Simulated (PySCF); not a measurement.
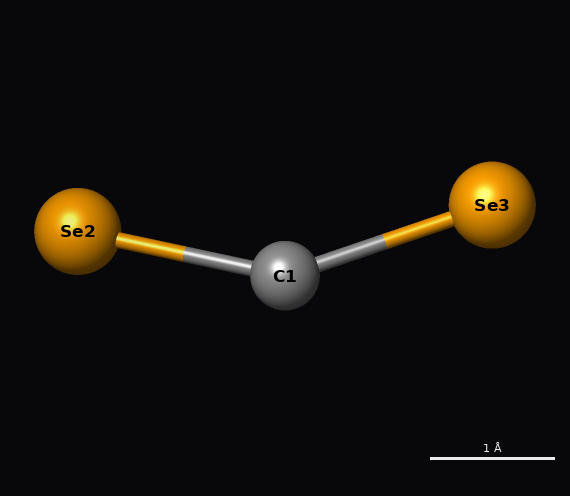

Numbered structure. Charge −1, doublet. The computed structure is the end point of a PBE0/def2-SVPD optimisation.

Which atoms are bonded, and how long are the bonds?

| bond | length (Å) |
| --- | --- |
| C1–Se2 | 1.774 |
| C1–Se3 | 1.774 |

Time and hardware: the calculation behind this (3 atoms in its input) took 31 s of wall time on 4 threads (processor not recorded).
